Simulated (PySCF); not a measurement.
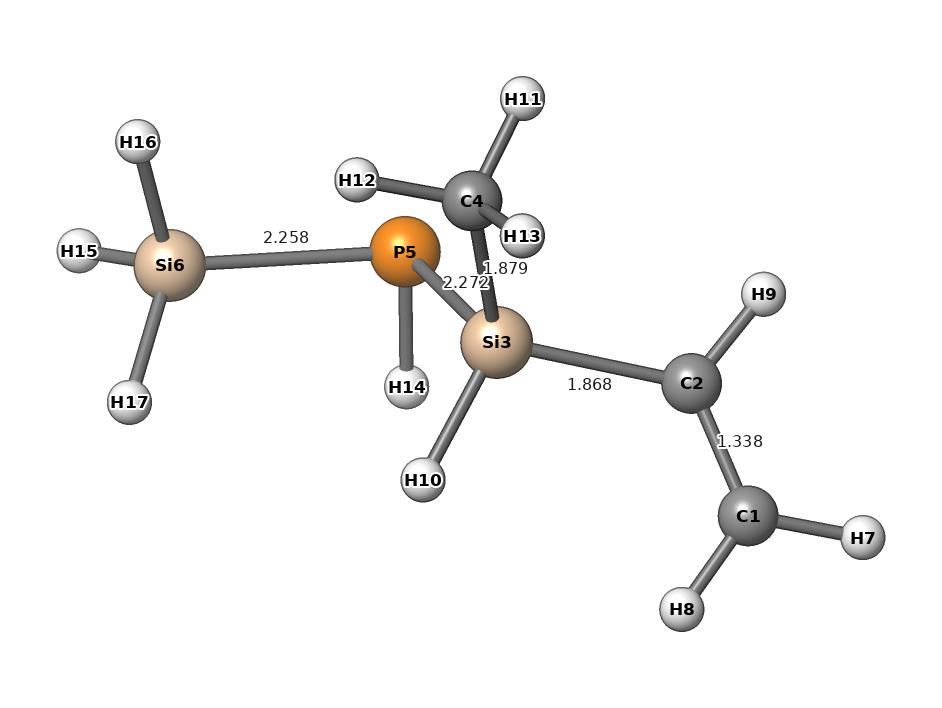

The numbers beside the sticks are distances in Å. Sticks don't show bond order. Computed geometry: PBE0-D3(BJ)/def2-SVP optimisation. No frequency run is at hand to confirm it as a minimum.

> Which of the marked bonds are single, double, triple or aromatic?

C1–C2 double; C2–Si3 single; Si3–C4 single; Si3–P5 single; P5–Si6 single.

> Give the structure as SMILES.

C=C[Si@@H](C)P[SiH3]

Cost: the PBE0-D3(BJ)/def2-SVP geometry optimisation behind this (17 atoms in its input) took 49 s (wall time) on one thread (processor not recorded).
